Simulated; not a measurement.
# LuHg: single-point calculation

LuHg (Pm-3m, 2 atoms in the cell), computed with DFT PBE, scalar-relativistic, plane waves, PAW, no spin polarisation.

It belongs to a series of runs on one base structure; here: volume 24.057 Å³/atom. Figures and captions count atoms from 1; the log counts them from 0 in places.

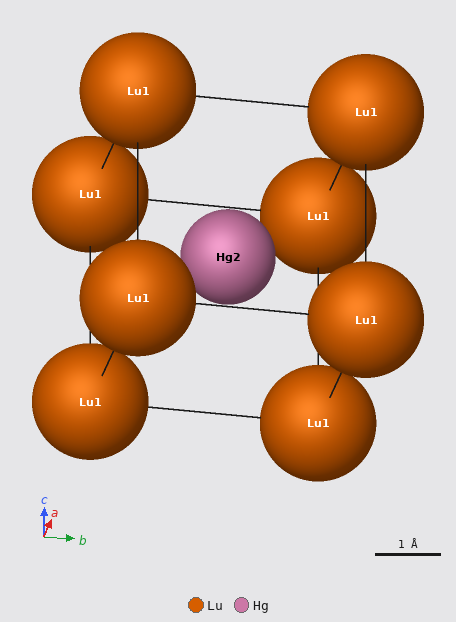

The input geometry (spheres-only view of the cell of the calculation, seen at an oblique angle; atoms are numbered from 1 in the order of the input).

**Summary**

- outcome: converged
- space group (tolerance 0.01 Å): Pm-3m (221)
- electrons treated: 45
- free energy: −28546.7649 eV
- Fermi energy: 16.435 eV
- gap on the k-point mesh: none (metallic)
- pressure: 1.08 GPa
- largest force (length of the vector): under 0.001 eV/Å
- hardware: 8 threads of Arm Neoverse V2, 24 GiB of memory available, shared host
- wall time: 0.81 s (CPU time 4.9 s)
- peak memory: 0.42 GiB

**Notes**

Spin–orbit coupling is left out, which matters for Hg.

**The input**
```yaml
crystal:
  lattice:
    - [3.6371013678, 0.0, 0.0]
    - [0.0, 3.6371013678, 0.0]
    - [0.0, 0.0, 3.6371013678]
  atoms:
    - { symbol: Lu, position: [0.0, 0.0, 0.0] }
    - { symbol: Hg, position: [0.5, 0.5, 0.5] }
basis:
  ecutwfc: 420
  ecutrho_ratio: 4
kpoints:
  mp_grid: { grid: [10, 10, 10] }
hamiltonian:
  xc: pbe
scf:
  occupations: { method: gaussian, width: 0.05 }
output:
  forces: true
  stress: true
  eigenvalues: true
```

Run as:
```bash
dft run input.yaml --threads 8 --pin off --max-ram 15360MiB --backend cpu --events-out ev --progress --plain --runs-dir out
```

**What the program printed**
```
Engine: dft, aarch64-unknown-linux-gnu
Pseudopotentials: kind: paw
Pseudopotential: Lu, paw, valence charge 25, recommended cutoff 420 eV (normal), Lu.paw
Pseudopotential: Hg, paw, valence charge 20, recommended cutoff 420 eV (normal), Hg.paw
Functional definition: PBE
  parameter kappa = 0.804
  parameter beta = 0.06672455060314922
  exchange = pbe_x(kappa = kappa, mu = beta*pi^2/3)
  correlation = pbe_c(beta = beta)
Crystal: 2 atoms, lattice volume = 48.113 Å³
Basis set: ecut = 420 eV, 925 PW (Γ), exchange–correlation on 50×50×50 points (8 copies of the dense FFT grid, shifted against one another)
Bands: 27, of which v1, the nominal top of the filled ones, is band 23 counted from 1 (22 counted from 0)
Symmetry: 48 space group operations
Space group: Pm-3m (ITA 221), of the structure as read, at distance tolerance 3.6e-5 Å
k-points: 56 of 1000
Non-local potential: Lu, projectors of the file, l = 0: 3, l = 1: 2, l = 2: 2, l = 3: 3
Non-local potential: Hg, projectors of the file, l = 0: 3, l = 1: 2, l = 2: 2, l = 3: 1
PAW form: soft (Blöchl's): semilocal exchange-correlation on the pseudo side does not see the compensation charge
PAW one-centre angular grid: Lu, 590 points (default); XC on 64 Gauss nodes
PAW one-centre angular grid: Hg, 590 points (default); XC on 64 Gauss nodes
Initial density: superposition of atomic densities (neutral atoms: chi_scale 0, normalization atom), corrected by the library's trained network
Initial wavefunctions: pseudopotential atomic-orbital guess
Functional: x = pbe(κ = 0.804, μ = 0.2195149727645171), c = pbe(β = 0.06672455060314922)
SCF iter   1: F=—  HF=-28546.766380 eV  |F-HF|=—  |Δ(HF+E_count)|=         —  Δρ=1.10e-3  dr2=9.99e-4  ethr=1.77e-3  ⟨swp⟩=5.4  Hψ=7634  notcnv=0
preconditioner: auto → Kerker (q_TF=auto, 2.698 Å⁻¹)  [metal: Δε(μ)=0.042 eV  Ē_g=12.202 eV  σ=0.050 eV  W_gap=0.44  n_scr=18 (ndim 8)  ℏωp=31.7 eV  f_vac=0.000  D(μ)=1.43/eV (n_scr^D=6)]
SCF iter   2: F=—  HF=-28546.765105 eV  |F-HF|=—  |Δ(HF+E_count)|=   1.27e-3  Δρ=7.94e-4  dr2=4.56e-4  ethr=2.22e-6  ⟨swp⟩=3.1  Hψ=4152  notcnv=0  defer=9
SCF iter   3: F=—  HF=-28546.765037 eV  |F-HF|=—  |Δ(HF+E_count)|=   6.80e-5  Δρ=4.92e-4  dr2=2.37e-4  ethr=1.01e-6  ⟨swp⟩=2.0  Hψ=2546  notcnv=0  defer=9
SCF iter   4: F=—  HF=-28546.764949 eV  |F-HF|=—  |Δ(HF+E_count)|=   8.83e-5  Δρ=1.36e-4  dr2=6.87e-6  ethr=5.27e-7  ⟨swp⟩=2.0  Hψ=2513  notcnv=0  defer=9
SCF iter   5: F=—  HF=-28546.764937 eV  |F-HF|=—  |Δ(HF+E_count)|=   1.14e-5  Δρ=4.20e-5  dr2=6.09e-7  ethr=1.53e-8  ⟨swp⟩=3.8  Hψ=3923  notcnv=0  defer=9
SCF iter   6: F=—  HF=-28546.764937 eV  |F-HF|=—  |Δ(HF+E_count)|=   1.44e-9  Δρ=1.67e-5  dr2=1.26e-7  ethr=2.22e-10  ⟨swp⟩=10.0  Hψ=10100  notcnv=0
SCF iter   7: F=-28546.764937 eV  HF=-28546.764937 eV  |F-HF|=3.53e-9  |Δ(HF+E_count)|=   1.47e-7  Δρ=3.81e-6  dr2=6.17e-9  ethr=2.22e-10  ⟨swp⟩=5.9  Hψ=7146  notcnv=0
SCF 1 converged in 7 iterations: F = -28546.764937 eV  dr2 = 6.17e-9
  greatest PAW one-centre occupation: 1.000 electrons in one spin orbital (limit 2), on the Hg atom at site 1 (counted from 0), in its partial waves of l = 0
```

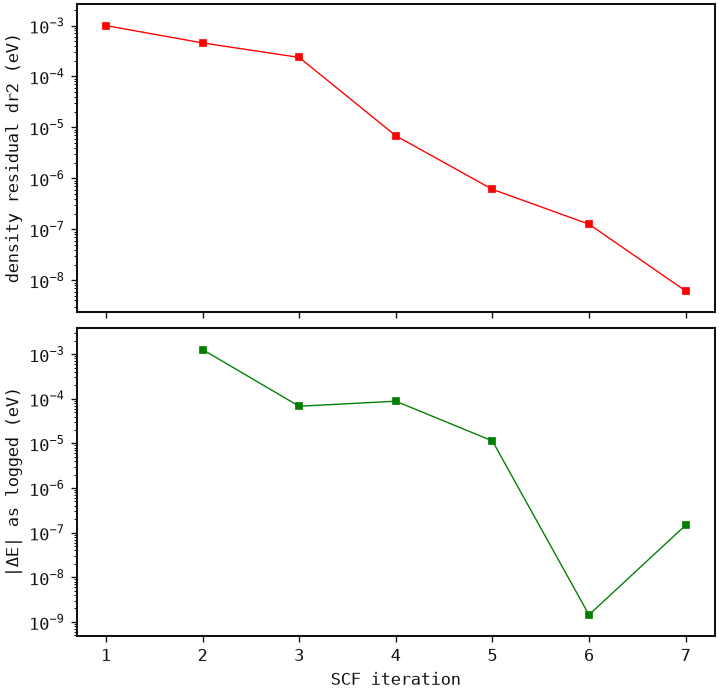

Convergence of the self-consistent field: density residual dr2 and size of the energy change against the SCF iteration. The residual falls at every step.

```
SCF converged after 7 iterations
Free energy (F): -28546.764937 eV
Harris-Foulkes:  -28546.764937 eV  (|F-HF|=3.53e-9)
Internal energy: -28546.763115 eV  (E = F + TS)
E sigma→0 (E₀):  -28546.764026 eV
Entropy (-TS):   -0.001822 eV (-0.911 meV/atom)
Fermi energy:    16.435250 eV
--- Per-component energies (eV) ---
  E_band       = -327.241508
  E_kinetic    = 1021.315873
  E_local      = -8839.051237  (includes V_loc(G=0)·N_el)
  E_nonlocal   = 645.310311
  E_hartree    = 3726.438021
  E_xc         = -440.020732
  E_vxc        = -522.538863  (∫ρ·V_xc dr)
  E_paw        = -17316.298726  (= ΣΔE_a)
  E_vpaw       = -85.153707  (= ΣTr[D̂ρ^β])
  E_aug_tail   = 0.000957  (compensation charges beyond the density's cutoff)
  E_ewald      = -7344.457582
  E_smearing   = -0.001822  (= −TS)
  E_closure    = 0.000000  (closes the sum)
  Σ components = -28546.764937   (vs F -28546.764937, Δ=0.00e0)
--- Forces (eV/Å), atoms counted from 1 ---
  atom   1  Lu    -0.00000000    -0.00000000    -0.00000000
  atom   2  Hg     0.00000000    -0.00000000    -0.00000000
  max |Σ_I F_I| component: 8.77e-29 eV/Å
--- Stress (GPa, compression-positive) ---
        1.078544       0.000000       0.000000
        0.000000       1.078544      -0.000000
        0.000000      -0.000000       1.078544
  P = ⅓ Tr σ = 1.0785 GPa (10.785 kbar)
--- Band table (eV; the first three rows and the last of 56) ---
  k-point 0: bands = ["-99.1912", "-47.5957", "-47.5957", "-47.5957", "-40.5552", "-11.1551", "-11.1551", "-11.1551", "7.7157", "8.4565", "8.4565", "9.0914", "9.0914", "9.0914", "10.7122", "10.7122", "10.7122", "10.7175", "10.7175", "10.7175", "10.7342", "16.8411", "16.8411", "20.7123", "20.7123", "20.7123", "20.7955"]
  k-point 1: bands = ["-99.1912", "-47.5961", "-47.5957", "-47.5957", "-40.5548", "-11.1714", "-11.1540", "-11.1540", "7.8640", "8.4699", "8.5103", "9.0749", "9.0749", "9.0941", "10.7139", "10.7145", "10.7145", "10.7148", "10.7216", "10.7216", "10.7387", "16.7250", "16.8141", "19.7050", "19.7050", "20.0372", "20.6829"]
  k-point 2: bands = ["-99.1912", "-47.5969", "-47.5957", "-47.5957", "-40.5535", "-11.2137", "-11.1511", "-11.1511", "8.2587", "8.5053", "8.6984", "9.0323", "9.0323", "9.1013", "10.7055", "10.7204", "10.7204", "10.7219", "10.7324", "10.7324", "10.7506", "16.0130", "16.7421", "18.8325", "18.8325", "19.5162", "20.6062"]
  k-point 55: bands = ["-99.1911", "-47.5985", "-47.5985", "-47.5985", "-40.5411", "-11.2830", "-11.2830", "-11.2830", "8.6805", "8.6805", "8.6805", "9.5325", "9.5325", "10.6521", "10.7095", "10.7095", "10.7095", "10.7380", "10.7380", "10.7380", "14.3987", "14.3987", "14.3987", "14.7420", "21.4727", "21.4727", "21.4727"]
```

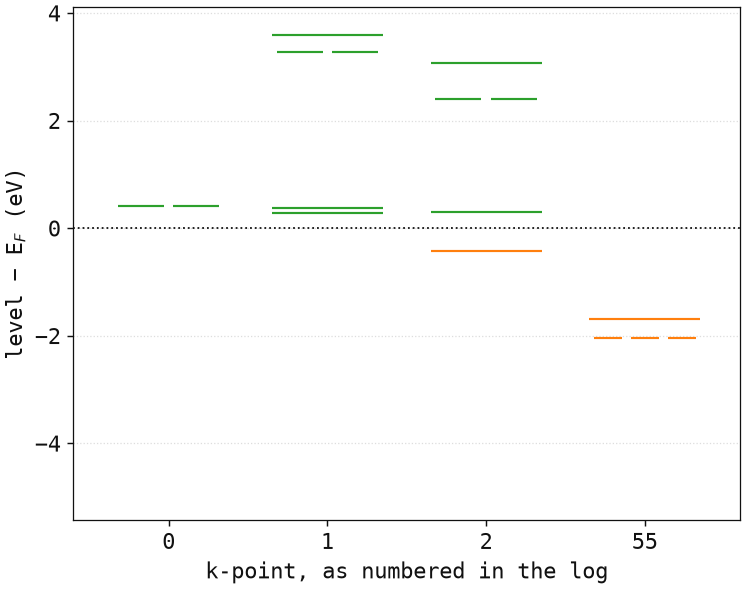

Kohn–Sham levels near the Fermi level (dotted) at the few k-points that the log prints; levels within 0.02 eV of each other stand side by side. The system is metallic on the full mesh.
